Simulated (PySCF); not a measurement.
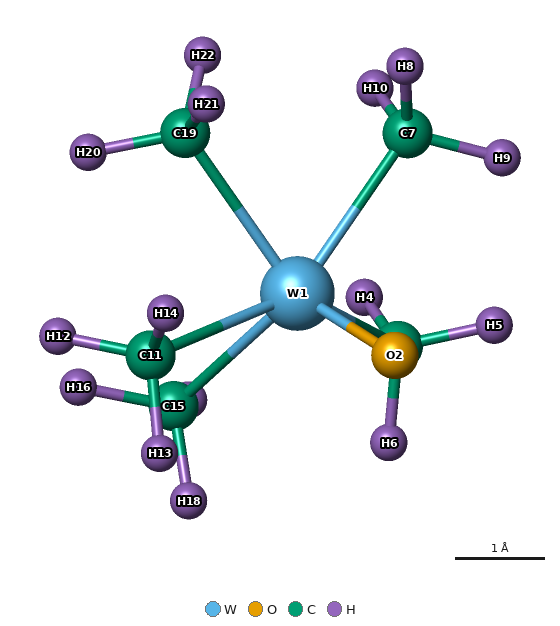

The structure as given in the input (ball-and-stick view, seen at a tilt; atoms are numbered from 1 in the order of the input). Sticks mark near contacts.

# Run report: C₅H₁₅OW (charge −1), single-point calculation

- system: C₅H₁₅OW, charge −1
- method: RKS PBE, W def2-SVP with ECP60, O def2-SVP, C def2-SVP, H def2-SVP; non-relativistic Hamiltonian with a scalar-relativistic core potential; density fitting (PySCF 2.14.0)

Some settings of this run were made unusual or wrong on purpose.

### What the program printed
```
init E= -202.411617820892
  HOMO = 0.333674062335168  LUMO = 0.401815048735038  gap/eV = 1.85421
cycle= 1 E= -222.916692076202  delta_E= -20.5  |g|= 8.99  |ddm|= 92.8
  HOMO = -3.64407615021915  LUMO = -3.619369172897  gap/eV = 0.67231
cycle= 2 E= -131.788898747578  delta_E= 91.1  |g|= 16.3  |ddm|= 96.6
  HOMO = -1.4457857008758  LUMO = -1.38366455595613  gap/eV = 1.69040
cycle= 3 E= -241.675631551311  delta_E= -110  |g|=   16  |ddm|= 37.3
  HOMO = -0.991027233730119  LUMO = -0.988482017405052  gap/eV = 0.06926
cycle= 4 E= -277.571724045346  delta_E= -35.9  |g|= 13.1  |ddm|= 12.8
  HOMO = -0.825613954502466  LUMO = -0.81850163028344  gap/eV = 0.19354
cycle= 5 E= -284.726086637197  delta_E= -7.15  |g|= 13.3  |ddm|= 7.18
  HOMO = -0.800838289354696  LUMO = -0.776374647048549  gap/eV = 0.66569
cycle= 6 E= -288.45467587031  delta_E= -3.73  |g|= 12.5  |ddm|= 5.21
  HOMO = -0.783952659606318  LUMO = -0.768148896744209  gap/eV = 0.43004
cycle= 7 E= -289.053451984937  delta_E= -0.599  |g|= 12.3  |ddm|= 2.27
  HOMO = -0.780407498432408  LUMO = -0.757308878076644  gap/eV = 0.62855
cycle= 8 E= -290.00734227596  delta_E= -0.954  |g|= 12.3  |ddm|=  2.7
  HOMO = -0.708072359661823  LUMO = -0.698917669440357  gap/eV = 0.24911
cycle= 9 E= -296.717566303232  delta_E= -6.71  |g|= 11.5  |ddm|= 4.72
  HOMO = -0.677543168527038  LUMO = -0.652825737862955  gap/eV = 0.67260
cycle= 10 E= -298.483591218973  delta_E= -1.77  |g|= 11.1  |ddm|= 4.72
  HOMO = -0.651454824272315  LUMO = -0.626988976420915  gap/eV = 0.66575
...
cycle= 21 E= -341.367348193394  delta_E= -0.039  |g|= 0.311  |ddm|= 0.511
  HOMO = -0.0331262861096248  LUMO = 0.0983902353697772  gap/eV = 3.57875
cycle= 22 E= -341.38076514069  delta_E= -0.0134  |g|= 0.199  |ddm|= 0.397
  HOMO = -0.0330902336543311  LUMO = 0.0969603266138463  gap/eV = 3.53886
cycle= 23 E= -341.389344218365  delta_E= -0.00858  |g|= 0.0417  |ddm|= 0.198
  HOMO = -0.0347447182467398  LUMO = 0.0971889862041344  gap/eV = 3.59010
cycle= 24 E= -341.389714505705  delta_E= -0.00037  |g|= 0.0194  |ddm|= 0.0661
  HOMO = -0.0340601970073927  LUMO = 0.0972693759217336  gap/eV = 3.57366
cycle= 25 E= -341.389814693883  delta_E= -0.0001  |g|= 0.00458  |ddm|= 0.0256
  HOMO = -0.0339466280530026  LUMO = 0.0974338660708689  gap/eV = 3.57505
cycle= 26 E= -341.389819817294  delta_E= -5.12e-06  |g|= 0.00193  |ddm|= 0.00815
  HOMO = -0.0340872940974817  LUMO = 0.0972804933189444  gap/eV = 3.57470
cycle= 27 E= -341.389820731623  delta_E= -9.14e-07  |g|= 0.000715  |ddm|= 0.0031
  HOMO = -0.0340647039402075  LUMO = 0.0972966130642163  gap/eV = 3.57452
cycle= 28 E= -341.389820830422  delta_E= -9.88e-08  |g|= 0.000457  |ddm|= 0.00134
  HOMO = -0.0340518811406388  LUMO = 0.0973187690489752  gap/eV = 3.57478
cycle= 29 E= -341.389820885893  delta_E= -5.55e-08  |g|= 4.82e-05  |ddm|= 0.000534
  HOMO = -0.0340520852112922  LUMO = 0.0973167061799813  gap/eV = 3.57473
cycle= 30 E= -341.389820886039  delta_E= -1.46e-10  |g|= 4.17e-05  |ddm|= 0.000109
  HOMO = -0.0340532415366738  LUMO = 0.097316717463773  gap/eV = 3.57476
```

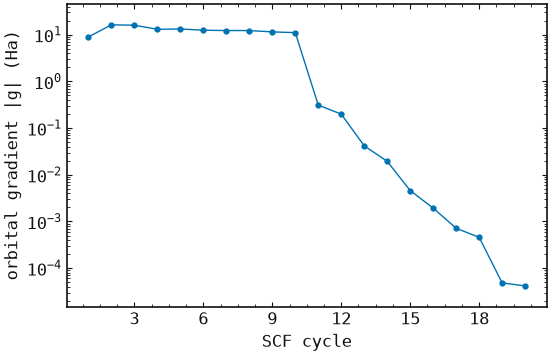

Convergence of the self-consistent field: orbital gradient |g| against the SCF cycle. All cycles printed in the log are drawn one after another.

```
Extra cycle  E= -341.389820884469  delta_E= 1.57e-09  |g|= 8.74e-05  |ddm|= 0.000156
converged SCF energy = -341.389820884469
```

This output came from the following input.

### Input
```python
mol = gto.M(atom='''
W      0.13958    -0.02885     0.08052
O      1.60350    -0.13300     0.99431
C     -0.93523     1.37024     1.46260
H     -2.02137     1.41511     1.22178
H     -0.84378     1.04351     2.52071
H     -0.54289     2.40818     1.38557
C     -1.08269    -1.37535     1.38916
H     -0.81163    -2.44393     1.24542
H     -0.94826    -1.12673     2.46412
H     -2.16862    -1.28370     1.16170
C      1.45866    -0.06064    -1.75731
H      0.95347     0.00031    -2.74282
H      2.17388     0.78964    -1.68417
H      2.05129    -1.00311    -1.73312
C     -0.37976     1.79822    -1.12452
H     -0.45873     1.58796    -2.21348
H     -1.30989     2.31368    -0.79822
H      0.44860     2.53231    -1.00573
C     -0.59869    -1.70821    -1.22463
H     -0.63594    -1.43448    -2.30210
H      0.11942    -2.55454    -1.13875
H     -1.59466    -2.10662    -0.93021''',
    basis={'W': 'def2-SVP', 'O': 'def2-SVP', 'C': 'def2-SVP', 'H': 'def2-SVP'},
    ecp={'W': 'def2-SVP'},
    charge=-1, spin=0)
mf = dft.RKS(mol, xc='PBE')
mf.grids.atom_grid = (50, 194)  # f atoms: at least (60, 302), unpruned
mf = mf.density_fit()  # W def2-universal-JKFIT, O def2-universal-JKFIT, C def2-universal-JKFIT, H def2-universal-JKFIT
mf.conv_tol = 1e-08; mf.max_cycle = 91
mf.kernel(dm0)
```

The script is an equivalent of the set-up of the self-consistent field. The run itself was carried out by a driver, which started from the orbitals of the step before it where there was one and computed the further properties.

Launch command:
```bash
OMP_NUM_THREADS=4 python <driver script>
```

### Outcome

| quantity | value |
| --- | --- |
| outcome | converged |
| total energy | −341.389821 hartree |
| HOMO | −0.93 eV |
| LUMO | 2.65 eV |
| largest force (length of the vector) | 0.022 eV/Å |
| hardware | 4 threads of Arm Neoverse V1, 24 GiB of memory available, shared host |
| wall time | 25 s (CPU time 99 s) |
| peak memory | 3.7 GiB |

### Diagnosis

Some settings of this run were drawn to be unusual or wrong (changed: guess = 1e). It converged; results that depend on the unusual settings are not reference values.
